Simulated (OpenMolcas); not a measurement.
# UKT3/ANO-XS-VDZ (sfX2C, Cholesky decomposition, PCM cyclohexane, population LoProp) run of SiOF3 (SMILES [O][Si](F)(F)F)

We compute the charge distribution of SiOF3. 

Program for the calculation: OpenMolcas 26.06.

5 further runs of the same task are left out: 2 that didn't finish, 3 set aside as unsound or not needed.

## Step 1: The structure to begin with

SiOF3: 5 atoms, total charge 0, spin state doublet. As SMILES, `[O][Si](F)(F)F`. The coordinates come from a GFN2-xTB relaxation.

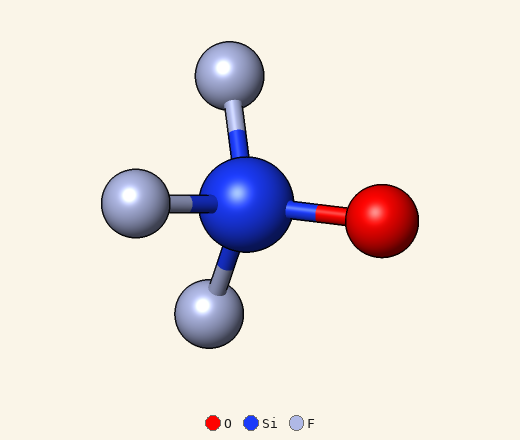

Viewed from a chosen angle; oxygen red, silicon blue, fluorine light blue.

## Step 2: Energy and one-electron properties at UKT3/ANO-XS-VDZ (sfX2C, Cholesky decomposition, PCM cyclohexane, population LoProp)

calc.input reads:

```
* F3OSi Kohn-Sham DFT
&gateway
coord
5
angstrom
O        1.040250       1.258830       0.013230
Si       0.042080       0.050380       0.000990
F       -1.316960       0.363340      -0.757390
F        0.626950      -1.244070      -0.707310
F       -0.392330      -0.428490       1.450470
basis
ANO-XS-VDZ
group
NoSym
rx2c
rf-input
PCM-Model
Solvent=cyclohexane
End of RF-Input
&seward
high
expert
&scf
uhf
spin
2
ksdft
KT3
prorbitals
1 2
&loprop
nofield
```

Command:

```
$ export MOLCAS_MEM=1860
$ pymolcas calc.input > calc.log
```

Output:

```text
--- Start Module: gateway ---

                                              &GATEWAY

                       available to each process: 1.9 GB of memory, 1 thread

++    Symmetry information:
      ---------------------

                    Character Table for C1

                             E
                    a        1  x, y, xy, Rz, z, xz, Ry, yz, Rx, I
--

++    Basis set information:
      ----------------------

      Basis set label: O.ANO-XS...3S2P.

      Electronic valence basis set:
      ------------------
      Associated Effective Charge   8.000000 au
      Associated Actual Charge      8.000000 au
      Nuclear Model: Finite nucleus - Gaussian distribution
        Gaussian exponent, Xi/bohr**(-2):  5.86314E+08

      Shell  nPrim  nBasis  Cartesian Spherical Contaminant
         s       8       3        X
         p       4       2        X

      Basis set label: SI.ANO-XS...4S3P.

      Electronic valence basis set:
      ------------------
      Associated Effective Charge  14.000000 au
      Associated Actual Charge     14.000000 au
      Nuclear Model: Finite nucleus - Gaussian distribution
        Gaussian exponent, Xi/bohr**(-2):  4.34677E+08

      Shell  nPrim  nBasis  Cartesian Spherical Contaminant
         s      11       4        X
         p       7       3        X

      Basis set label: F.ANO-XS...3S2P.

      Electronic valence basis set:
      ------------------
      Associated Effective Charge   9.000000 au
      Associated Actual Charge      9.000000 au
      Nuclear Model: Finite nucleus - Gaussian distribution
        Gaussian exponent, Xi/bohr**(-2):  5.35469E+08

      Shell  nPrim  nBasis  Cartesian Spherical Contaminant
         s       8       3        X
         p       4       2        X
--

++    Molecular structure info:
      -------------------------

                    ************************************************
                    **** Cartesian Coordinates / bohr, angstrom ****
                    ************************************************

     Center  Label                x              y              z                     x              y              z
        1      O1               1.965788       2.378844       0.025001              1.040250       1.258830       0.013230
        2      SI2              0.079520       0.095204       0.001871              0.042080       0.050380       0.000990
        3      F3              -2.488694       0.686613      -1.431260             -1.316960       0.363340      -0.757390
        4      F4               1.184764      -2.350952      -1.336622              0.626950      -1.244070      -0.707310
        5      F5              -0.741396      -0.809729       2.740991             -0.392330      -0.428490       1.450470

                    ***************************************
                    *    InterNuclear Distances / bohr    *
                    ***************************************

               1 O1            2 SI2           3 F3            4 F4            5 F5
    1 O1       0.000000
    2 SI2      2.962018        0.000000
    3 F3       4.982644        2.999891        0.000000
    4 F4       4.983471        2.999468        4.767604        0.000000
    5 F5       4.987228        2.999264        4.764427        4.765752        0.000000

                    *******************************************
                    *    InterNuclear Distances / angstrom    *
                    *******************************************

               1 O1            2 SI2           3 F3            4 F4            5 F5
    1 O1       0.000000
    2 SI2      1.567432        0.000000
    3 F3       2.636702        1.587474        0.000000
    4 F4       2.637139        1.587250        2.522907        0.000000
    5 F5       2.639127        1.587142        2.521226        2.521927        0.000000

                    **************************************
                    *    Valence Bond Angles / degree    *
                    **************************************
                          Atom centers                 Phi
                      1 O1       2 SI2      3 F3       113.39
                      1 O1       2 SI2      4 F4       113.43
                      1 O1       2 SI2      5 F5       113.56
                      3 F3       2 SI2      4 F4       105.25
                      3 F3       2 SI2      5 F5       105.16
                      4 F4       2 SI2      5 F5       105.21
--

            Nuclear Potential Energy            258.15306447 au

--- Stop Module: gateway /rc=_RC_ALL_IS_WELL_ ---

--- Start Module: seward ---

                                              &SEWARD

                       available to each process: 1.9 GB of memory, 1 thread

 ###############################################################################
 ###    WARNING:  EXPERT option is ON!                                       ###
 ###############################################################################
               SEWARD will generate:
                  Multipole Moment integrals up to order  2
                  Kinetic Energy integrals
                  Nuclear Attraction integrals (finite nuclei - Gaussian type)
                  One-Electron Hamiltonian integrals
                  Velocity integrals
                  Relativistic X2C integrals
                  Reaction Field integrals (PCM)
                  Orbital angular momentum around ( -0.0514  -0.0623  -0.0006 )
                  Velocity quadrupole around ( -0.0514  -0.0623  -0.0006 )
                  Cholesky decomposed two-electron repulsion integrals
                   - CD Threshold:   1.00E-08

[... 33 lines left out ...]
      Nuclear repulsion energy =  258.15306447
[... 73 lines left out ...]
++ Convergence information
                               UHF KT3        iterations: Energy and convergence statistics
[... 19 lines left out ...]
       Convergence after  15 Iterations
[... 3 lines left out ...]
 *                                             SCF/KS-DFT Program, Final results                                             *
 *                                                       Final Results                                                       *
[... 170 lines left out ...]
      Title: Natural orbitals
[... 61 lines left out ...]
      Dipole Moment (debye):
[... 43 lines left out ...]
Electronic Dipole
 -0.22172624 -0.26787193 -0.00575749
... with nuclear contribution
 -0.22172624 -0.26787193 -0.00575749

Electronic Quadrupole
 -4.30633970 -0.32422653 -0.03211984 -4.43407818  0.03964613 -3.34313294
... with nuclear contribution
 -4.30633970 -0.32422653 -0.03211984 -4.43407818  0.03964613 -3.34313294

Dipole magnitude:  0.34778017

 =========================
 BOND DOMAIN: SI2   ,O1
 =========================
 Domain center:  :  1.02265364  1.23702417  0.01343595 / bohr
 Expansion center:  1.02265364  1.23702417  0.01343595 / bohr
 Total charge    :  0.00000000

 Electronic multipole moments:
Electronic Charge
  0.00000000

Electronic Dipole
 -0.00138676 -0.00211406  0.00567714

Electronic Quadrupole
  0.98006108  1.07921214  0.00274820  1.39790909  0.00404981  0.09608981

Dipole magnitude:  0.00621468

 ====================
 ATOMIC DOMAIN: SI2
 ====================
 Domain center:  :  0.07951968  0.09520440  0.00187083 / bohr
 Expansion center:  0.07951968  0.09520440  0.00187083 / bohr
 Total charge    :  1.72994650

 Electronic multipole moments:
Electronic Charge
-12.27005350

Electronic Dipole
 -0.02009213 -0.02387082 -0.00164131
... with nuclear contribution
 -0.02009213 -0.02387082 -0.00164131

Electronic Quadrupole
 -5.67158556 -0.00604749 -0.00539603 -5.67400837  0.00504585 -5.56604842
... with nuclear contribution
 -5.67158556 -0.00604749 -0.00539603 -5.67400837  0.00504585 -5.56604842

Dipole magnitude:  0.03124426

 =========================
 BOND DOMAIN: F3    ,SI2
 =========================
 Domain center:  : -1.20458702  0.39090875 -0.71469442 / bohr
 Expansion center: -1.20458702  0.39090875 -0.71469442 / bohr
 Total charge    : -0.00000000

 Electronic multipole moments:
Electronic Charge
 -0.00000000

Electronic Dipole
  0.04727266 -0.02328388  0.03727594

Electronic Quadrupole
  1.33479915 -0.27526850  0.64389702  0.22270113 -0.14725467  0.53035712

Dipole magnitude:  0.06454719

 ====================
 ATOMIC DOMAIN: F3
 ====================
 Domain center:  : -2.48869372  0.68661309 -1.43125967 / bohr
 Expansion center: -2.48869372  0.68661309 -1.43125967 / bohr
 Total charge    : -0.44874129

 Electronic multipole moments:
Electronic Charge
 -9.44874129

Electronic Dipole
  0.19821225 -0.04334867  0.10522186
... with nuclear contribution
  0.19821225 -0.04334867  0.10522186

Electronic Quadrupole
 -3.96250551  0.11065279 -0.24743275 -3.58086494  0.05278462 -3.69533229
... with nuclear contribution
 -3.96250551  0.11065279 -0.24743275 -3.58086494  0.05278462 -3.69533229

Dipole magnitude:  0.22855818

 =========================
 BOND DOMAIN: F4    ,SI2
 =========================
 Domain center:  :  0.63214174 -1.12787359 -0.66737568 / bohr
 Expansion center:  0.63214174 -1.12787359 -0.66737568 / bohr
 Total charge    :  0.00000000

 Electronic multipole moments:
Electronic Charge
  0.00000000

Electronic Dipole
 -0.03397690  0.04150234  0.03578682

Electronic Quadrupole
  0.37952178 -0.48597037 -0.25763764  1.22754151  0.57341574  0.48492965

Dipole magnitude:  0.06447922

 ====================
 ATOMIC DOMAIN: F4
 ====================
 Domain center:  :  1.18476379 -2.35095158 -1.33662219 / bohr
 Expansion center:  1.18476379 -2.35095158 -1.33662219 / bohr
 Total charge    : -0.44713946

 Electronic multipole moments:
Electronic Charge
 -9.44713946

Electronic Dipole
 -0.08234088  0.18958932  0.09743211
... with nuclear contribution
 -0.08234088  0.18958932  0.09743211

Electronic Quadrupole
 -3.64054028  0.18375031  0.09466815 -3.91681350 -0.22291886 -3.67859419
... with nuclear contribution
 -3.64054028  0.18375031  0.09466815 -3.91681350 -0.22291886 -3.67859419

Dipole magnitude:  0.22851071

 =========================
 BOND DOMAIN: F5    ,SI2
 =========================
 Domain center:  : -0.33093829 -0.35726217  1.37143094 / bohr
 Expansion center: -0.33093829 -0.35726217  1.37143094 / bohr
 Total charge    :  0.00000000

 Electronic multipole moments:
Electronic Charge
  0.00000000

Electronic Dipole
 -0.00009834 -0.00304754 -0.06507136

Electronic Quadrupole
  0.29434690  0.12955342 -0.40880157  0.31920716 -0.45243563  1.50793785

Dipole magnitude:  0.06514276

 ====================
 ATOMIC DOMAIN: F5
 ====================
 Domain center:  : -0.74139625 -0.80972875  2.74099105 / bohr
 Expansion center: -0.74139625 -0.80972875  2.74099105 / bohr
 Total charge    : -0.43600246

 Electronic multipole moments:
Electronic Charge
 -9.43600246

Electronic Dipole
  0.06783205  0.07616908 -0.20397796
... with nuclear contribution
  0.06783205  0.07616908 -0.20397796

Electronic Quadrupole
 -3.58474164 -0.02650611  0.14008569 -3.58314416  0.15280129 -4.05105198
... with nuclear contribution
 -3.58474164 -0.02650611  0.14008569 -3.58314416  0.15280129 -4.05105198

Dipole magnitude:  0.22805684

 **********************************************************************************
 *                        The Molecular Multipole Moments                         *
 **********************************************************************************
 Expansion center: -0.03200733 -0.03883657 -0.00032280 / bohr

l=0

xyz    Nuclear        Electronic     Molecular

000     49.00000000    -49.00000000     -0.00000000

l=1

xyz    Nuclear        Electronic     Molecular

100     -0.00000000      0.21902821      0.21902821
010      0.00000000      0.25762720      0.25762720
001     -0.00000000      0.04307317      0.04307317

l=2

xyz    Nuclear        Electronic     Molecular

200    104.27526617   -129.92896106    -25.65369489
110      2.41163511     -2.50643764     -0.09480253
101     -0.08922507     -0.00905593     -0.09828101
020    105.21082018   -130.88621268    -25.67539250
011     -0.06095298      0.04248095     -0.01847203
002    102.13789996   -126.80628461    -24.66838466

 **********************************************************************************
 *       Errors introduced by zeroing multipole moments greater than l =  1       *
 **********************************************************************************

l=2

  m     Original       New            Error            Percent

 -2     -0.09480253     -0.47995219      0.38514966    406.27
 -1     -0.01847203     -0.02360631      0.00513428     27.79
  0      0.57513269      0.35318676      0.22194593     38.59
  1     -0.09828101     -0.02829224     -0.06998877     71.21
  2      0.01084881      0.08856556     -0.07771675    716.36

Root mean square =       0.20423758

 **********************************************************************************
 *       Errors introduced by zeroing multipole moments greater than l =  0       *
 **********************************************************************************

l=1

  m     Original       New            Error            Percent

 -1      0.25762720      0.31390337     -0.05627617     21.84
  0      0.04307317      0.03812742      0.00494575     11.48
  1      0.21902821      0.26533249     -0.04630428     21.14

Root mean square =       0.04217248

l=2

  m     Original       New            Error            Percent

 -2     -0.09480253     -0.07753781     -0.01726472     18.21
 -1     -0.01847203     -0.01816817     -0.00030386      1.64
  0      0.57513269      0.10109587      0.47403682     82.42
  1     -0.09828101     -0.02229306     -0.07598795     77.32
  2      0.01084881      0.01217775     -0.00132894     12.25

Root mean square =       0.21484181
--- Stop Module: loprop /rc=_RC_ALL_IS_WELL_ ---

.##################.
.# Happy landing! #.
.##################.

    Timing: Wall=8.05 User=7.23 System=0.81
```

Wall time 8.4 s (1 thread of Arm Neoverse V1, shared host); peak memory 0.26 GiB.

Atomic charges (e):

| atom | Mulliken | program's own |
| --- | --- | --- |
| O1 | -0.358 | -0.398 |
| Si2 | +1.595 | +1.730 |
| F3 | -0.416 | -0.449 |
| F4 | -0.414 | -0.447 |
| F5 | -0.407 | -0.436 |

## Step 3: Outcome

Level: UKT3/ANO-XS-VDZ (sfX2C, Cholesky decomposition, PCM cyclohexane, population LoProp).

| quantity | value |
| --- | --- |
| total energy | -671.89082 Eh |
| dipole moment | 0.87 D |
| HOMO energy (highest over α and β) | -9.23 eV |
| LUMO energy (lowest over α and β) | -8.16 eV |
| ⟨S²⟩ | 0.753 |

Mulliken charges run from -0.42 on F3 to +1.59 on Si2; they depend strongly on the basis.
